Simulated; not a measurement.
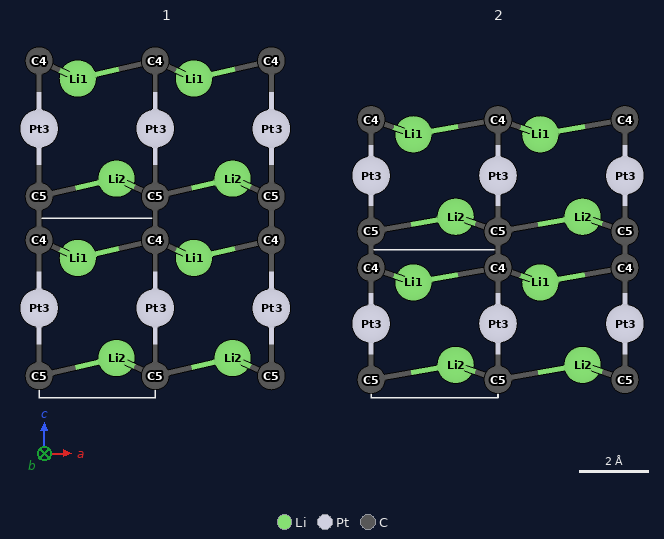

Two geometries of a crystal of Li2PtC2 (a generated structure, set up in P-3m1) (coarse preliminary run), drawn at one scale. One is the start of a relaxation, the other its converged end. A ball-and-stick model of the cell of the calculation, repeated 2 × 1 × 2 with one cell outlined, seen along the b axis.

All numbers below come from DFT PBE, scalar-relativistic, plane waves, PAW. Settings: plane-wave cutoff 420 eV; k-point mesh 6 × 6 × 6; occupations gaussian; smearing width 0.1 eV; no spin polarisation; cell and atoms relaxed; force threshold 0.05 eV/Å; at most 80 steps.

> Which of the two is the end point?

Structure 1 is the relaxed one. The energy falls by 1652 meV per atom in 8 accepted moves (10 points after the start). Largest force component: 17 eV/Å at the start, 0.029 eV/Å at the end. The pressure goes from 76.16 to 0.17 GPa. At 2 points the geometry stayed and the basis and grid were re-selected for the new cell (energy shift of 13.3 meV per atom at most each time). The largest moves relative to the cell, 0.004 Å, are those of Li1 and Li2. Li1 goes along +c. By element the largest moves are Li 0.004 Å, C 0.001 Å. Pt stays in place. The drawn cell changes as follows: a = b 4.250 → 3.889 Å (−8.5 %), c 4.296 → 5.204 Å (+21.1 %); the volume changes by +1.4 %. Among the contacts that change: Pt3–C4 1.624 → 1.968 Å, C4–C5 1.049 → 1.269 Å, Li1–C4 2.491 → 2.304 Å. Among the angles between lasting bonds that change: Li2–C5–Pt3 80.1° → 77.1°, Li2–C5–C4 99.9° → 102.9°. The space group stays P-3m1 (No. 164).

Cost: the PBE cell relaxation behind this (5 atoms in its input) took 35 s of wall time on one thread (processor not recorded). The program was a development build.
